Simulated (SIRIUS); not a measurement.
```
CELL_PARAMETERS angstrom
3.52876 0.00000 0.00000
-1.76438 3.05600 0.00000
0.00000 0.00000 3.44390
ATOMIC_POSITIONS crystal
Pt 0.00000 0.00000 0.00000
S 0.66667 0.33333 0.50000
```

Space group P-6m2; a generated structure, not necessarily the stable one; built by placing these elements on a known structure type.

The calculation used SIRIUS, Kohn-Sham DFT of a periodic cell, PBE, all-electron FP-LAPW.

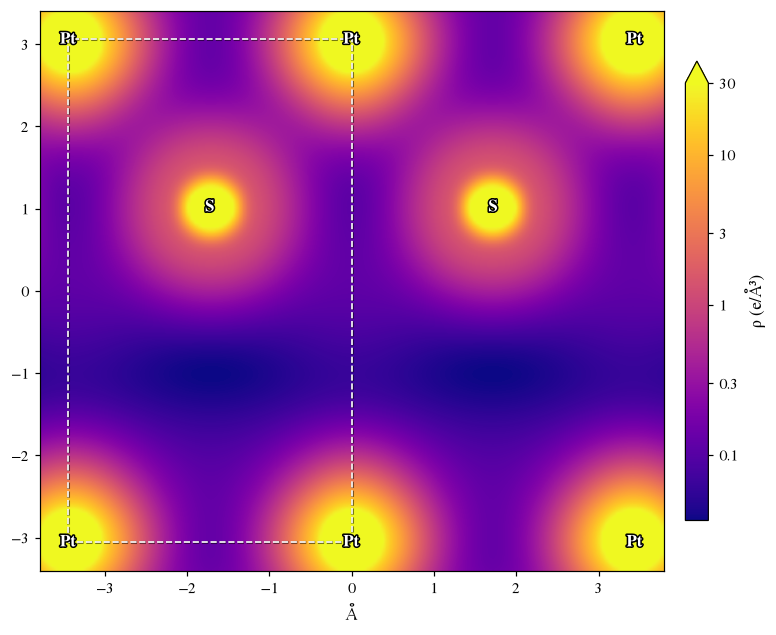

PtS. Electron density on the (110) plane of the conventional cell.

### Describe what can be read from this map.

Atoms in the plane: Pt and S.
Pt–S (2.67 Å): ρ is about 0.37 e/Å³ halfway.
Between the atoms the lowest density in this plane is 0.04 e/Å³.

Timing: the PBE single point behind this (2 atoms in its input) took 1.7 min of wall time on one thread of Arm Neoverse V1. The host was shared with other jobs.
